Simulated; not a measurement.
**ThS (antiNiAs): a single-point run**

Aim: a sound single-point run of ThS (antiNiAs). The structure is shown as the input types it.

Method: DFT PBEsol, scalar-relativistic, plane waves, PAW.

## (1) Starting point

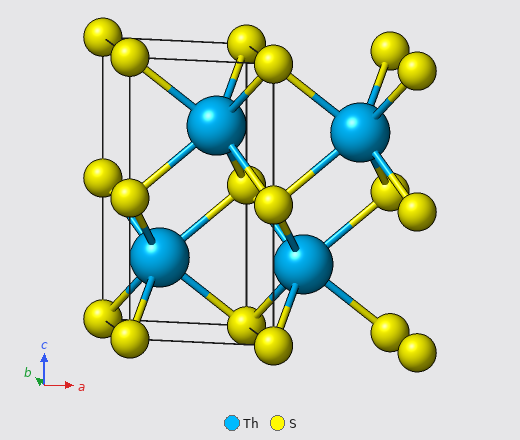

Start, viewed slightly off an axis; thorium blue, sulfur yellow. 2×1×1 cells are drawn. Atoms on the faces are drawn again on the opposite ones.

Structure file:

```cif
data_structure
_symmetry_space_group_name_H-M 'P 1'
_symmetry_Int_Tables_number 1
_cell_length_a 3.8420
_cell_length_b 3.8420
_cell_length_c 7.1516
_cell_angle_alpha 90.000
_cell_angle_beta 90.000
_cell_angle_gamma 120.000
_cell_volume 91.42
loop_
_atom_site_label
_atom_site_type_symbol
_atom_site_fract_x
_atom_site_fract_y
_atom_site_fract_z
_atom_site_occupancy
Th1 Th 0.33333 0.66667 0.25000 1
Th2 Th 0.66667 0.33333 0.75000 1
S1 S 0.00000 0.00000 0.00000 1
S2 S 0.00000 0.00000 0.50000 1
```

## (2) The run

File input.yaml:

```yaml
crystal:
  lattice:
    - [3.842025187095, -2.886754148628e-11, 0.0]
    - [-1.921012593523, 3.327291414019, 0.0]
    - [0.0, 0.0, 7.1515626117]
  atoms:
    - { symbol: Th, position: [0.3333333333333, 0.6666666666667, 0.25] }
    - { symbol: Th, position: [0.6666666666667, 0.3333333333333, 0.75] }
    - { symbol: S, position: [0.0, 0.0, 0.0] }
    - { symbol: S, position: [0.0, 0.0, 0.5] }
basis:
  ecutwfc: 420
  ecutrho_ratio: 4
kpoints:
  mp_grid: { grid: [1, 1, 1] }
hamiltonian:
  xc: pbesol
scf:
  occupations: { method: gaussian, width: 0.05 }
  max_iter: 50
output:
  forces: true
  stress: true
```

Launch:

```console
dft run input.yaml --threads 4 --pin off --max-ram 4096MiB --backend cpu --events-out ev --progress --plain --runs-dir out
```

**Question.** How will this run end, and is anything wrong with its input?

The run converged and reported no error. It gives a pressure of 21 GPa, which is large and calls for a look at the input.

Look at the input: kpoints.mp_grid.grid is [1, 1, 1]. One k-point can't sample the Brillouin zone of so small a cell.

The test: set kpoints.mp_grid.grid to [10, 10, 4].

The run behind this (4 atoms in its input) took 0.41 s on 4 threads of Arm Neoverse V2. The host was shared, and the program was a development build.
